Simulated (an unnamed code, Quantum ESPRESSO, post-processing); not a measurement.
# Gate doping of 1T-CdF2, 1 layer, part 4 of 8

Aim: where the induced charge goes and how the bands change when 1T-CdF2, 1 layer is doped by a gate.

Quantum ESPRESSO 7.5; plane-wave DFT, PBE, GBRV ultrasoft pseudopotentials; geometry by the unnamed code with PAW datasets.

So far. Step 3 (SCF with pw.x: neutral sheet, no gate): The run needed 16 iterations to bring the estimated error under 1e-07 Ry. Step 6 (Bands along a path: neutral sheet, no gate): Along this path the valence top lies at Γ and the conduction bottom at Γ. The valence levels at Γ and M lie only 0.02 eV apart, so strain, functional or spin-orbit coupling can change their order.

### 7. Ground state: charge 0.0128 e against a gate

gate = .true. adds a charged plate at zgate that balances tot_charge; a barrier (block_1 to block_2, block_height) keeps the electrons off it, and dipfield leaves the far side free of field. Negative tot_charge adds electrons. The total energies that the log prints beside a gate are not used here.

g1.in

```
&control
  prefix = 'g1'
  outdir = './out'
  pseudo_dir = './pseudo'
  calculation = 'scf'
  tprnfor = .true.
  tefield = .true.
  dipfield = .true.
  gate = .true.
/
&system
  ibrav = 0
  nat = 3
  ntyp = 2
  ecutwfc = 40
  ecutrho = 200
  occupations = 'smearing'
  smearing = 'fd'
  degauss = 0.004
  edir = 3
  emaxpos = 0.226352
  eopreg = 0.01
  eamp = 0.0
  zgate = 0.238352
  block = .true.
  block_1 = 0.156161
  block_2 = 0.320542
  block_height = 2.0
  tot_charge = 0.0128
  nbnd = 19
/
&electrons
  conv_thr = 1e-07
  mixing_beta = 0.4
  electron_maxstep = 120
  mixing_mode = 'local-TF'
  startingpot = 'file'
/
ATOMIC_SPECIES
  F   18.9984  f_pbe_v1.4.uspp.F.UPF
  Cd  112.4140  cd_pbe_v1.uspp.F.UPF
CELL_PARAMETERS angstrom
  3.54880963174863 0.00000000000000 0.00000000000000
  -1.77440481587431 3.07335929428921 0.00000000000000
  0.00000000000000 0.00000000000000 24.33380789530000
ATOMIC_POSITIONS crystal
  F   0.666666666667 0.333333333333 0.459002543664
  Cd  -0.000000000000 -0.000000000000 0.499999418800
  F   0.333333333333 0.666666666667 0.540998037536
K_POINTS automatic
  12 12 1 0 0 0
```

Launch:

```sh
$ cp -r out/g0.save out/g1.save
$ OMP_NUM_THREADS=1 mpirun -n 4 pw.x -nk 4 -in g1.in > g1.out
```

What it wrote:

```text
[banner, memory and clock lines left out]
Program PWSCF v.7.5 starts
[citation notice left out]

[...]
Message from routine setup:
[...]
bravais-lattice index     =            0
     lattice parameter (alat)  =       6.7063  a.u.
     unit-cell volume          =    1791.0294 (a.u.)^3
     number of atoms/cell      =            3
     number of atomic types    =            2
     number of electrons       =        25.99
     number of Kohn-Sham states=           19
     kinetic-energy cutoff     =      40.0000  Ry
     charge density cutoff     =     200.0000  Ry
     scf convergence threshold =      1.0E-07
     mixing beta               =       0.4000
     number of iterations used =            8  local-TF  mixing
     Exchange-correlation= SLA  PW   PBE  PBE
                           (   1   4   3   4   0   0   0)

[...]
PseudoPot. # 1 for F  read from file:
     ./pseudo/f_pbe_v1.4.uspp.F.UPF
     Pseudo is Ultrasoft, Zval =  7.0
     Generated by new atomic code, or converted to UPF format
     Using radial grid of  799 points,  4 beta functions with:
                l(1) =   0
                l(2) =   0
                l(3) =   1
                l(4) =   1
     Q(r) pseudized with  8 coefficients,  rinner =    0.950   0.950   0.950

     PseudoPot. # 2 for Cd read from file:
     ./pseudo/cd_pbe_v1.uspp.F.UPF
     Pseudo is Ultrasoft + core correction, Zval = 12.0
     Generated by new atomic code, or converted to UPF format
     Using radial grid of  889 points,  6 beta functions with:
                l(1) =   0
                l(2) =   0
                l(3) =   1
                l(4) =   1
                l(5) =   2
                l(6) =   2
     Q(r) pseudized with  6 coefficients,  rinner =    1.000   1.000   1.000
                                                       1.000   1.000

     atomic species   valence    mass     pseudopotential
     F                 7.00    18.99840     F ( 1.00)
     Cd               12.00   112.41400     Cd( 1.00)

      6 Sym. Ops. (no inversion) found

                                    s                        frac. trans.

      isym =  1     identity

 cryst.   s( 1) = (     1          0          0      )
                  (     0          1          0      )
                  (     0          0          1      )

 cart.    s( 1) = (  1.0000000  0.0000000  0.0000000 )
                  (  0.0000000  1.0000000  0.0000000 )
                  (  0.0000000  0.0000000  1.0000000 )

      isym =  2     120 deg rotation - cryst. axis [0,0,1]

 cryst.   s( 2) = (     0          1          0      )
                  (    -1         -1          0      )
                  (     0          0          1      )

 cart.    s( 2) = ( -0.5000000 -0.8660254  0.0000000 )
                  (  0.8660254 -0.5000000  0.0000000 )
                  (  0.0000000  0.0000000  1.0000000 )

      isym =  3     120 deg rotation - cryst. axis [0,0,-1]

 cryst.   s( 3) = (    -1         -1          0      )
                  (     1          0          0      )
                  (     0          0          1      )

 cart.    s( 3) = ( -0.5000000  0.8660254  0.0000000 )
                  ( -0.8660254 -0.5000000  0.0000000 )
                  (  0.0000000  0.0000000  1.0000000 )

      isym =  4     inv. 180 deg rotation - cart. axis [1,0,0]

 cryst.   s( 4) = (    -1          0          0      )
                  (     1          1          0      )
                  (     0          0          1      )

 cart.    s( 4) = ( -1.0000000  0.0000000  0.0000000 )
                  (  0.0000000  1.0000000  0.0000000 )
                  (  0.0000000  0.0000000  1.0000000 )

      isym =  5     inv. 180 deg rotation - cryst. axis [0,1,0]

 cryst.   s( 5) = (     1          1          0      )
                  (     0         -1          0      )
                  (     0          0          1      )

 cart.    s( 5) = (  0.5000000  0.8660254  0.0000000 )
                  (  0.8660254 -0.5000000  0.0000000 )
                  (  0.0000000  0.0000000  1.0000000 )

      isym =  6     inv. 180 deg rotation - cryst. axis [1,1,0]

 cryst.   s( 6) = (     0         -1          0      )
                  (    -1          0          0      )
                  (     0          0          1      )

 cart.    s( 6) = (  0.5000000 -0.8660254  0.0000000 )
                  ( -0.8660254 -0.5000000  0.0000000 )
                  (  0.0000000  0.0000000  1.0000000 )

[...]
number of k points=    19  Fermi-Dirac smearing, width (Ry)=  0.0040
[...]
Dense  grid:    85215 G-vectors     FFT dimensions: (  32,  32, 216)

     Smooth grid:    61415 G-vectors     FFT dimensions: (  27,  27, 192)

     Adding charged plate to compensate the charge of the system - add_gatefield
     see PRB 89, 245406 (2014), works only for 2D systems perpendicular to z
                                i.e. 3rd lattice vector is (0,0,c)

        prefactor of the potential in [Ha a.u.]:     0.002065
               position of the gate within cell:     0.23835
         ion-gate + gate-gate contribution to the total energy:     0.949806
                         gate-gate contribution:     0.000203

        Adding potential to prevent charge spilling into region of the gate
        Potential is linearly increased and decreased within the first/last eopreg of block_size
[...]
Dipole                0.1170 Ry au,          0.2973 Debye
[...]
total energy              =    -211.27243307 Ry
     estimated scf accuracy    <       0.00000766 Ry

     iteration #  6     ecut=    40.00 Ry     beta= 0.40
[...]
[...]
------------------
[...]
negative rho (up, down):  2.235E-02 0.000E+00

[...]
Dipole                0.1158 Ry au,          0.2944 Debye
[...]
total energy              =    -211.27243412 Ry
     estimated scf accuracy    <       0.00000274 Ry

[...]
iteration #  9     ecut=    40.00 Ry     beta= 0.40
[...]
[...]
------------------
[...]
negative rho (up, down):  2.240E-02 0.000E+00

[...]
Dipole                0.1234 Ry au,          0.3137 Debye
[...]
total energy              =    -211.27243361 Ry
     estimated scf accuracy    <       0.00000063 Ry

     iteration # 10     ecut=    40.00 Ry     beta= 0.40
[...]
[...]
------------------
[...]
negative rho (up, down):  2.243E-02 0.000E+00

[...]
Dipole                0.1242 Ry au,          0.3157 Debye
[...]
total energy              =    -211.27243356 Ry
     estimated scf accuracy    <       0.00000031 Ry

     iteration # 11     ecut=    40.00 Ry     beta= 0.40
[...]
[...]
------------------
[...]
negative rho (up, down):  2.245E-02 0.000E+00

[...]
Dipole                0.1250 Ry au,          0.3178 Debye
[...]
total energy              =    -211.27243352 Ry
     estimated scf accuracy    <       0.00000014 Ry

     iteration # 12     ecut=    40.00 Ry     beta= 0.40
[...]
[...]
------------------
[...]
negative rho (up, down):  2.249E-02 0.000E+00

[...]
Dipole                0.1250 Ry au,          0.3178 Debye
[...]
End of self-consistent calculation

          k = 0.0000 0.0000 0.0000 (  7665 PWs)   bands (ev):

   -27.0989 -26.6434 -12.3390 -12.3390 -11.9210 -11.3608 -11.3608  -8.4556
    -8.0865  -8.0865  -7.7255  -6.9018  -6.9018  -3.0621   0.4352   1.4764
     1.9276   2.6484   3.5766

     occupation numbers
     1.0000   1.0000   1.0000   1.0000   1.0000   1.0000   1.0000   1.0000
     1.0000   1.0000   1.0000   0.9731   0.9731   0.0000   0.0000   0.0000
     0.0000   0.0000   0.0000

          k = 0.0000 0.0962 0.0000 (  7671 PWs)   bands (ev):

   -27.0850 -26.6492 -12.3072 -12.2989 -11.8937 -11.3834 -11.3707  -8.6120
    -8.1083  -8.0524  -7.6960  -6.9967  -6.9184  -2.8678   0.5725   1.5883
     2.0385   2.7539   3.6730

     occupation numbers
     1.0000   1.0000   1.0000   1.0000   1.0000   1.0000   1.0000   1.0000
     1.0000   1.0000   1.0000   0.9952   0.9800   0.0000   0.0000   0.0000
     0.0000   0.0000   0.0000

[...]
the Fermi energy is    -6.7065 ev

!    total energy              =    -211.27243346 Ry
     estimated scf accuracy    <       0.00000004 Ry
     smearing contrib. (-TS)   =      -0.00029263 Ry
     internal energy E=F+TS    =    -211.27214084 Ry

     The total energy is F=E-TS. E is the sum of the following terms:
     one-electron contribution =   -1358.32670864 Ry
     hartree contribution      =     689.98777443 Ry
     xc contribution           =     -58.15688918 Ry
     ewald contribution        =     514.27376662 Ry
     electric field correction =       0.00010970 Ry
     gate field correction     =       0.94980623 Ry

     convergence has been achieved in  12 iterations

     negative rho (up, down):  2.249E-02 0.000E+00

     Forces acting on atoms (cartesian axes, Ry/au):

     atom    1 type  1   force =     0.00000000    0.00000000    0.00140743
     atom    2 type  2   force =     0.00000000    0.00000000   -0.00311080
     atom    3 type  1   force =     0.00000000    0.00000000    0.00170337
     The non-local contrib.  to forces
     atom    1 type  1   force =     0.00000000    0.00000000    0.66608716
     atom    2 type  2   force =     0.00000000    0.00000000    0.00313346
     atom    3 type  1   force =     0.00000000    0.00000000   -0.63652920
     The ionic contribution  to forces
     atom    1 type  1   force =    -0.00000000    0.00000000  -29.79439884
     atom    2 type  2   force =     0.00000000   -0.00000000   -0.00042120
     atom    3 type  1   force =     0.00000000   -0.00000000   29.79482005
     The local contribution  to forces
     atom    1 type  1   force =    -0.00000000    0.00000000   29.15853166
     atom    2 type  2   force =     0.00000000    0.00000000    0.03900977
     atom    3 type  1   force =     0.00000000   -0.00000000  -29.13294699
     The core correction contribution to forces
     atom    1 type  1   force =     0.00000000    0.00000000    0.00000000
     atom    2 type  2   force =     0.00000000   -0.00000000    0.00034445
     atom    3 type  1   force =     0.00000000    0.00000000    0.00000000
     The Hubbard contrib.    to forces
     atom    1 type  1   force =     0.00000000    0.00000000    0.00000000
     atom    2 type  2   force =     0.00000000    0.00000000    0.00000000
     atom    3 type  1   force =     0.00000000    0.00000000    0.00000000
     The SCF correction term to forces
     atom    1 type  1   force =     0.00000000    0.00000000   -0.00048024
     atom    2 type  2   force =    -0.00000000    0.00000000   -0.00059855
     atom    3 type  1   force =     0.00000000   -0.00000000   -0.00004889

     Gate contribution to forces:
     atom    1 type  1   force =    -0.00000000    0.00000000   -0.01615109
     atom    2 type  2   force =    -0.00000000    0.00000000   -0.02362420
     atom    3 type  1   force =    -0.00000000    0.00000000   -0.01141038

     Total force =     0.003816     Total SCF correction =     0.000769
     SCF correction compared to forces is large: reduce conv_thr to get better values

[...]
```

Numbers from this step:

- Fermi energy: -6.707 eV

The run needed 12 iterations to bring the estimated error under 1e-07 Ry.

### 8. Density by pp.x

g1.rho.in

```
&inputpp
  prefix = 'g1'
  outdir = './out'
  filplot = 'g1.rho.dat'
  plot_num = 0
/
```

Launch:

```sh
$ OMP_NUM_THREADS=1 mpirun -n 4 pp.x -in g1.rho.in > g1.rho.out
```

This step gave:

```
electrons by integration : 25.99 e
```

The density integrates to 25.987 electrons, as the 25.99 of the input ask.

### 9. Electrostatic potential

The potential should show the barrier, the kink at the plate, the step of the dipole correction and a flat far side.

g1.pot.in

```
&inputpp
  prefix = 'g1'
  outdir = './out'
  filplot = 'g1.pot.dat'
  plot_num = 11
/
```

Launch:

```sh
$ OMP_NUM_THREADS=1 mpirun -n 4 pp.x -in g1.pot.in > g1.pot.out
```

What it wrote:

```text
[banner, memory and clock lines left out]
Program POST-PROC v.7.5 starts
[citation notice left out]

[...]
./out/g1.save/

[...]
negative rho (up, down):  2.249E-02 0.000E+00

     Adding external electric field

     Computed dipole along edir(3) :
        Dipole                0.1250 Ry au,          0.3178 Debye
        Dipole field          0.0009 Ry au,

        Potential amp.       -0.0799 Ry
        Total length         45.5244 bohr

     Calling punch_plot, plot_num =  11

     Adding external electric field

     Computed dipole along edir(3) :
        Dipole                0.1250 Ry au,          0.3178 Debye
        Dipole field          0.0009 Ry au,

        Potential amp.       -0.0799 Ry
        Total length         45.5244 bohr

     Writing data to file  g1.pot.dat
     Message from routine chdens:
     namelist plot not found or invalid, exiting
```

Electrostatic potential energy of an electron, with the sawtooth; zero at the Fermi level. Table of potential energy, planar mean by z:

```csv
z (Å),"potential energy, planar mean (eV)"
0.0,8.57
2.5,8.57
5.0,35.8
7.5,36.5
10.0,8.57
12.5,-4.13
15.0,8.55
17.5,8.57
20.0,8.57
22.5,8.57
```

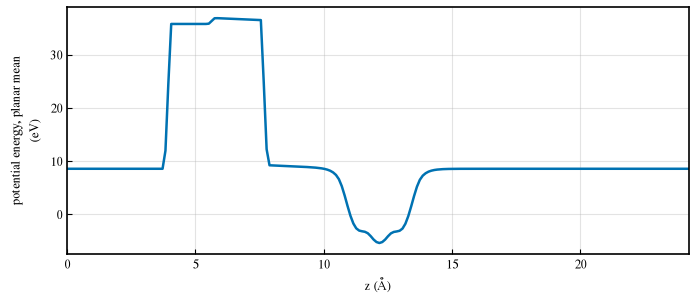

Potential energy, planar mean against z.

### 10. Induced charge

The planar mean oscillates, so the rows of the table below give means over windows of 2 Å about each position, cut where the curve ends. Its maxima inside the range that stand out by 2 % of the span (Å: e/Å³): 10.9: -4.2e-4, 11.9: -3.6e-5, 12.8: 6.0e-5. Its minima: 10.6: -6.6e-4, 11.3: -7.5e-4, 12.4: -1.4e-4, 13.2: -3.1e-4.

The planar mean by z; means over each step:

```csv
z (Å),planar mean (e/Å³)
6,-6.0e-8
8,-6.9e-6
10,-3.2e-4
12,-2.1e-4
14,-5.0e-5
16,8.1e-8
18,0
```

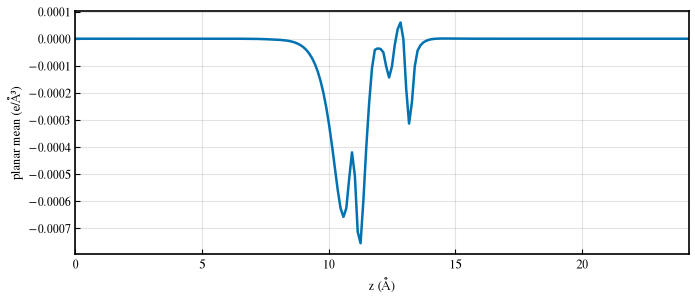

Planar mean against z.

Running integral, electrons below z against z:

```csv
z (Å),"running integral, electrons below z (e/Å²)"
5.0,0
7.5,-6.7e-7
10.0,-1.6e-4
12.5,-0.00108
15.0,-0.00117
17.5,-0.00117
20.0,-0.00117
22.5,-0.00117
```

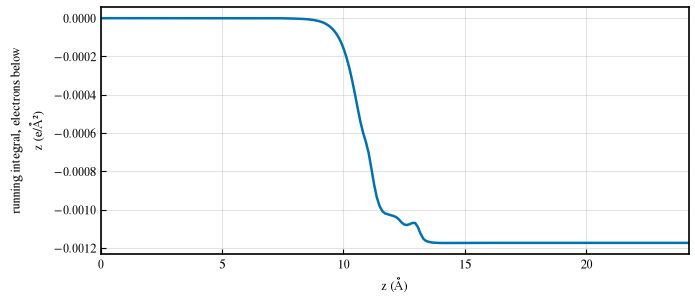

Running integral, electrons below z, plotted against z.

### 11. Self-consistent run: charge 0.0385 e against a gate

g2.in, as its differences from the input of step 7:

```diff
@@ -1,3 +1,3 @@
 &control
-  prefix = 'g1'
+  prefix = 'g2'
   outdir = './out'
@@ -28,3 +28,3 @@
   block_height = 2.0
-  tot_charge = 0.0128
+  tot_charge = 0.0385
   nbnd = 19
```

Launch:

```sh
$ cp -r out/g1.save out/g2.save
$ OMP_NUM_THREADS=1 mpirun -n 4 pw.x -nk 4 -in g2.in > g2.out
```

What it wrote:

```text
[banner, memory and clock lines left out]
Program PWSCF v.7.5 starts
[...]
Message from routine setup:
[...]
number of electrons       =        25.96
     number of Kohn-Sham states=           19
     kinetic-energy cutoff     =      40.0000  Ry
     charge density cutoff     =     200.0000  Ry
[...]
number of k points=    19  Fermi-Dirac smearing, width (Ry)=  0.0040
[...]
Dense  grid:    85215 G-vectors     FFT dimensions: (  32,  32, 216)
[...]
The initial density is read from file :
[...]
negative rho (up, down):  2.246E-02 0.000E+00
[...]
Starting wfcs are   17 randomized atomic wfcs +    2 random wfcs
[...]
negative rho (up, down):  2.238E-02 0.000E+00
[...]
estimated scf accuracy    <       0.00187220 Ry
[...]
negative rho (up, down):  2.245E-02 0.000E+00
[...]
estimated scf accuracy    <       0.00108395 Ry
[...]
negative rho (up, down):  2.265E-02 0.000E+00
[...]
estimated scf accuracy    <       0.00034609 Ry
[...]
negative rho (up, down):  2.267E-02 0.000E+00
[...]
estimated scf accuracy    <       0.00005593 Ry
[...]
negative rho (up, down):  2.255E-02 0.000E+00
[...]
estimated scf accuracy    <       0.00002647 Ry
[...]
negative rho (up, down):  2.242E-02 0.000E+00
[...]
estimated scf accuracy    <       0.00000892 Ry
[...]
negative rho (up, down):  2.226E-02 0.000E+00
[...]
estimated scf accuracy    <       0.00000611 Ry
[...]
negative rho (up, down):  2.228E-02 0.000E+00
[...]
estimated scf accuracy    <       0.00000334 Ry
[...]
negative rho (up, down):  2.236E-02 0.000E+00
[...]
estimated scf accuracy    <       0.00000168 Ry
[...]
negative rho (up, down):  2.238E-02 0.000E+00
[...]
estimated scf accuracy    <       0.00000072 Ry
[...]
negative rho (up, down):  2.242E-02 0.000E+00
[...]
estimated scf accuracy    <       0.00000034 Ry
[...]
negative rho (up, down):  2.244E-02 0.000E+00
[...]
Total length         45.5244 bohr
[...]
estimated scf accuracy    <       0.00000017 Ry
[...]
negative rho (up, down):  2.247E-02 0.000E+00
[...]
Computed dipole along edir(3) :
[...]
Dipole                0.3770 Ry au,          0.9583 Debye
        Dipole field          0.0026 Ry au,
        Potential amp.       -0.2409 Ry
        Total length         45.5244 bohr
[...]
the Fermi energy is    -6.9788 ev
!    total energy              =    -209.59817147 Ry
     estimated scf accuracy    <       0.00000004 Ry
     smearing contrib. (-TS)   =      -0.00071558 Ry
     internal energy E=F+TS    =    -209.59745588 Ry
[...]
one-electron contribution =   -1357.44383034 Ry
     hartree contribution      =     688.84619712 Ry
     xc contribution           =     -58.13387228 Ry
     ewald contribution        =     514.27376662 Ry
     electric field correction =       0.00099733 Ry
     gate field correction     =       2.85928567 Ry
     convergence has been achieved in  13 iterations
     negative rho (up, down):  2.247E-02 0.000E+00
[...]
Total force =     0.011000     Total SCF correction =     0.000475
[...]
```

Numbers from this step:

| Quantity | Value |
| --- | --- |
| Fermi energy | -6.979 eV |

### 12. Valence density

g2.rho.in

```
&inputpp
  prefix = 'g2'
  outdir = './out'
  filplot = 'g2.rho.dat'
  plot_num = 0
/
```

Launch:

```sh
$ OMP_NUM_THREADS=1 mpirun -n 4 pp.x -in g2.rho.in > g2.rho.out
```

Numbers from this step:

```
electrons by integration : 25.96 e
```

(Continued in part 5 of 8.)

[Logs are printed without paths, hosts, clocks, repeated set-up lines and the standing remarks that a program may print on its own settings, such as how far it seeks lower states.]

[Hosts, paths, dates, database ids (printed as entryN), source tags and the programs' standing remarks are cut or masked in the printed files.]

[Maps of the electrostatic potential energy from the unnamed code leave out the sawtooth potential of an applied field or a dipole correction, so their vacuum need not be flat; planar profiles and work functions include it.]
